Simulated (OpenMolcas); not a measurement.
# [CH7MoNS4]− ([Mo(NMe)(SH)4]-): a chain of runs

Aim: a series of 8 runs (ROHF/ANO-RCC-MB, CASSCF(1,5)/ANO-RCC-VDZ, CASPT2[IPEA 0](1,5)/ANO-RCC-VDZ, PC-NEVPT2(1,5)/ANO-RCC-VDZ, MC-PDFT[ftrevPBE](1,5)/ANO-RCC-VDZ, SC-NEVPT2(1,5)/ANO-RCC-VDZ) of [CH7MoNS4]− ([Mo(NMe)(SH)4]-). 

The calculation is run with OpenMolcas 26.06.

1 further run of the same task is left out (set aside as unsound or not needed).

### 1 The molecule

The species is [CH7MoNS4]− (14 atoms), meant as a doublet with charge -1. SMILES: `C[N]=[Mo-]([SH])([SH])([SH])[SH]`. Geometry: a GFN2-xTB relaxation, a rough one for these elements and not checked as a minimum. This is one conformer, not always the lowest.

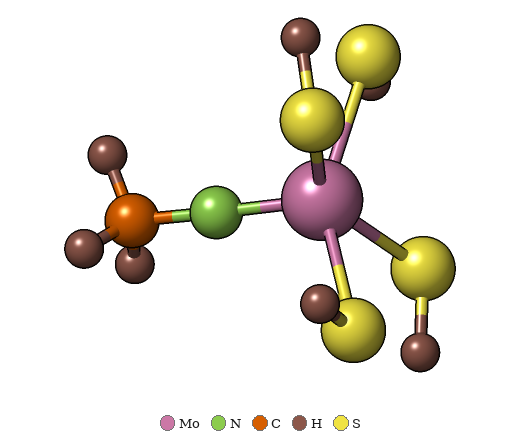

Viewed from a chosen angle; molybdenum pink, nitrogen green, carbon orange, hydrogen brown, sulfur yellow.

### 2 A single-point energy at ROHF/ANO-RCC-MB (DKH2) (run 1)

step1.input reads:

```
* CH7MoNS4 Hartree-Fock

&GATEWAY
  COORD
  14
  angstrom
  Mo      -0.005750      -0.000520      -0.759050
  N       -0.067550      -0.000090       0.972750
  C       -0.062310       0.018500       2.369420
  H       -0.964140      -0.463020       2.774010
  H        0.817020      -0.518440       2.756010
  H       -0.025310       1.052540       2.743100
  S        2.369510      -0.453840      -1.181370
  H        2.865730       0.668110      -0.677760
  S        0.470300       2.303140      -1.409500
  H       -0.762600       2.794190      -1.437880
  S       -2.266500       0.453310      -1.589620
  H       -2.764840      -0.775560      -1.634170
  S       -0.394420      -2.264410      -1.580850
  H        0.790840      -2.813910      -1.345080
  BASIS=ANO-RCC-MB
  GROUP=NoSym

&SEWARD

&SCF
  UHF
  CHARGE=-1
  SPIN=2
  PRORBITALS=1

&RASSCF
  FILEORB=$Project.UnaOrb
  SPIN=2
  NACTEL=1 0 0
  INACTIVE=63
  RAS2=1
  OUTORBITALS=Canonical
  ORBLISTING=Nothing
```

Launch:

```sh
$ export MOLCAS_MEM=1860
$ pymolcas step1.input > step1.log
```

What it wrote (excerpt; [...] marks lines left out):

```text
--- Start Module: gateway ---
[...]
--- Stop Module: gateway /rc=_RC_ALL_IS_WELL_ ---
[...]
      Basis functions           80
[...]
--- Start Module: scf ---
[...]
       Convergence after  33 Iterations
[...]
::    Total SCF energy                              -5736.4438057271
[...]
      Total spin, S                                     0.8599219306
[...]
--- Stop Module: scf /rc=_RC_ALL_IS_WELL_ ---
[...]
--- Start Module: rasscf ---
[...]
      Number of active orbitals                  1
[...]
      Spin quantum number                      0.5
[...]
      Active orbitals                            1
[...]
      Number of CSFs                             1
[...]
      Number of root(s) required                 1
[...]
      Convergence after 18 iterations
[...]
      printout of CI-coefficients larger than  0.05 for root  1
      energy=   -5736.418575
      conf/sym  1     Coeff  Weight
             1  u   1.00000 1.00000
      Natural orbitals and occupation numbers for root  1
      sym 1:   1.000000
      ************************************************************************************************************************
      *                                                    Final results                                                     *
[...]
::    RASSCF root number  1 Total energy:  -5736.41857495
[...]
      Total electronic charge=  127.000000
      Total            charge=   -1.000000
[...]
      Dipole Moment (debye):
      Origin of the operator (angstrom)=    0.0132    0.0052   -0.8239
                   X= -1.9704E-01               Y= -1.5606E-01               Z=  5.3471E+00           Total=  5.3530E+00
      Center of Charge (angstrom)
[...]
--- Stop Module: rasscf /rc=_RC_ALL_IS_WELL_ ---
[...]
```

Run time: 31 s. Hardware: 1 thread of Arm Neoverse V2, shared host; peak memory 0.5 GiB.

### 3 The vertical excitations at CASSCF(1,5)/ANO-RCC-VDZ (DKH2, RICD fitting, 5 states averaged) (run 2)

step2.inp reads:

```
* CH7MoNS4 CASSCF
>>> EXPORT MOLCAS_PRINT=2

&gateway
  coord
  14
  angstrom
  Mo      -0.005750      -0.000520      -0.759050
  N       -0.067550      -0.000090       0.972750
  C       -0.062310       0.018500       2.369420
  H       -0.964140      -0.463020       2.774010
  H        0.817020      -0.518440       2.756010
  H       -0.025310       1.052540       2.743100
  S        2.369510      -0.453840      -1.181370
  H        2.865730       0.668110      -0.677760
  S        0.470300       2.303140      -1.409500
  H       -0.762600       2.794190      -1.437880
  S       -2.266500       0.453310      -1.589620
  H       -2.764840      -0.775560      -1.634170
  S       -0.394420      -2.264410      -1.580850
  H        0.790840      -2.813910      -1.345080
  basis=ANO-RCC-MB
  group=NoSym

&seward

&rasscf
  fileorb=$CurrDir/step1.RasOrb
  spin=2
  nactel=1 0 0
  inactive=63
  ras2=5
  ciroot=5 5 1
  orblisting=Nothing
>>> COPY $Project.RunFile RUNFIL1
>>> COPY $Project.RasOrb INPORB

&gateway
  coord
  14
  angstrom
  Mo      -0.005750      -0.000520      -0.759050
  N       -0.067550      -0.000090       0.972750
  C       -0.062310       0.018500       2.369420
  H       -0.964140      -0.463020       2.774010
  H        0.817020      -0.518440       2.756010
  H       -0.025310       1.052540       2.743100
  S        2.369510      -0.453840      -1.181370
  H        2.865730       0.668110      -0.677760
  S        0.470300       2.303140      -1.409500
  H       -0.762600       2.794190      -1.437880
  S       -2.266500       0.453310      -1.589620
  H       -2.764840      -0.775560      -1.634170
  S       -0.394420      -2.264410      -1.580850
  H        0.790840      -2.813910      -1.345080
  basis=ANO-RCC-VDZ
  group=NoSym
  ricd

&seward
>>> COPY $Project.RunFile RUNFIL2

&expbas

&rasscf
  fileorb=$Project.ExpOrb
  spin=2
  nactel=1 0 0
  inactive=63
  ras2=5
  ciroot=5 5 1
  orblisting=Nothing
  orbappear=Compact
```

Launch:

```sh
$ export MOLCAS_MEM=1860
$ pymolcas step2.inp > step2.log
```

What it wrote (excerpt; [...] marks lines left out):

```text
--- Start Module: gateway ---
[...]
--- Stop Module: gateway /rc=_RC_ALL_IS_WELL_ ---
[...]
      Basis functions           80
[...]
      Number of active orbitals                  5
[...]
      Spin quantum number                      0.5
[...]
      Active orbitals                            5
[...]
      Number of CSFs                             5
[...]
      Number of root(s) required                 5
[...]
      Convergence after 17 iterations
[...]
      printout of CI-coefficients larger than  0.05 for root  1
      energy=   -5736.409561
      conf/sym  11111     Coeff  Weight
             1  u0000   0.75275 0.56663
             2  0u000  -0.33776 0.11408
             3  00u00   0.42772 0.18294
             5  0000u   0.36925 0.13635
[...]
      Natural orbitals and occupation numbers for root  1
      sym 1:   1.000000   0.000000   0.000000  -0.000000   0.000000
      Natural orbitals and occupation numbers for root  2
      sym 1:   0.000000  -0.000000   0.000000   1.000000   0.000000
      Natural orbitals and occupation numbers for root  3
      sym 1:   0.000000   1.000000   0.000000   0.000000   0.000000
[...]
::    RASSCF root number  1 Total energy:  -5736.40956074
::    RASSCF root number  2 Total energy:  -5736.29522711
[...]
      Basis functions          120
[...]
--- Start Module: expbas ---
[...]
      Convergence after 15 iterations
[...]
      Natural orbitals and occupation numbers for root  2
      sym 1:   1.000000   0.000000   0.000000  -0.000000   0.000000
      Natural orbitals and occupation numbers for root  3
      sym 1:  -0.000000  -0.000000   0.000000   1.000000   0.000000
      Natural orbitals and occupation numbers for root  4
      sym 1:   0.000000   1.000000  -0.000000  -0.000000   0.000000
      Natural orbitals and occupation numbers for root  5
      sym 1:  -0.000000  -0.000000  -0.000000  -0.000000   1.000000
      ************************************************************************************************************************
      *                                                    Final results                                                     *
[...]
::    RASSCF root number  2 Total energy:  -5736.49912017
::    RASSCF root number  3 Total energy:  -5736.49487021
::    RASSCF root number  4 Total energy:  -5736.47609759
::    RASSCF root number  5 Total energy:  -5736.46441341
[...]
      Total electronic charge=  127.000000
      Total            charge=   -1.000000
[...]
```

It took 47 s on 1 thread of Arm Neoverse V2, shared host; peak memory 0.5 GiB.

The roots found:

| excited state | energy (eV) |
| --- | --- |
| 1 | 2.842 |
| 2 | 2.957 |
| 3 | 3.468 |
| 4 | 3.786 |

[end of part 1 of 2]
